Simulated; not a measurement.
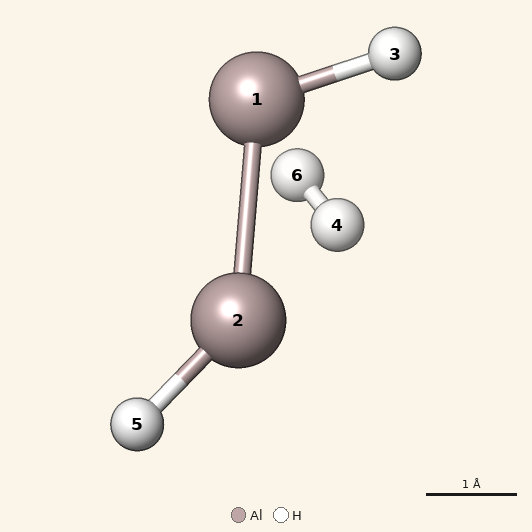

The atoms are numbered. The geometry was computed by an optimisation with PBE-D4/def2-SVP. No frequency run is at hand to confirm it as a minimum.

Give these bond angles: Al2–Al1–H3, Al1–Al2–H5.

```tsv
angle	degrees
Al2–Al1–H3	110.0
Al1–Al2–H5	141.0
```

The run behind this (6 atoms in its input) took 18 s of wall time on 2 threads of Intel Xeon at 2.5 GHz. The host was shared with other jobs. The program was a development build.
